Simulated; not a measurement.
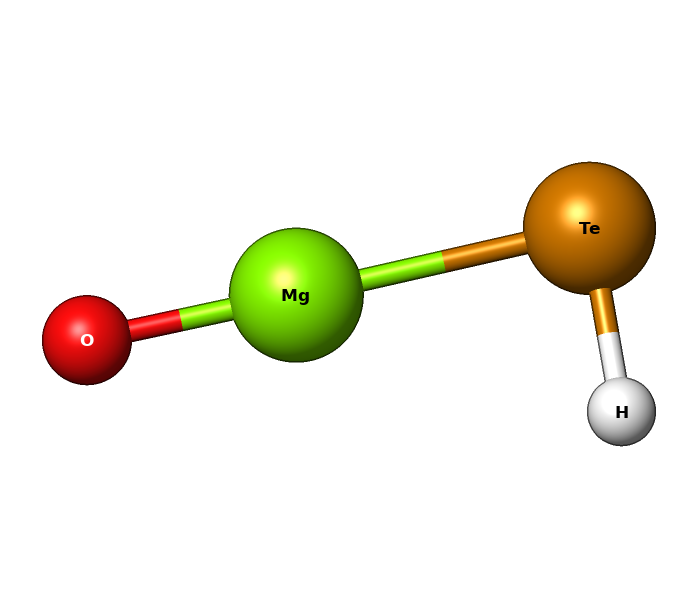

A ball-and-stick model of a molecule.

Charge 0, doublet. The geometry was computed by an optimisation with PBE0-D4/def2-TZVP. No frequency run is at hand to confirm it as a minimum.

Count the atoms of each element.

HMgOTe, 4 atoms: 1 hydrogen, 1 magnesium, 1 oxygen and 1 tellurium.

What is its SMILES?

[O][Mg][TeH]

Count the bonded pairs by element.

1 Mg–O, 1 Mg–Te, 1 Te–H.

Time and hardware: the PBE0-D4/def2-TZVP relaxation behind this (4 atoms in its input) took 2.2 min of wall time on 2 threads (processor not recorded). The program was a development build.
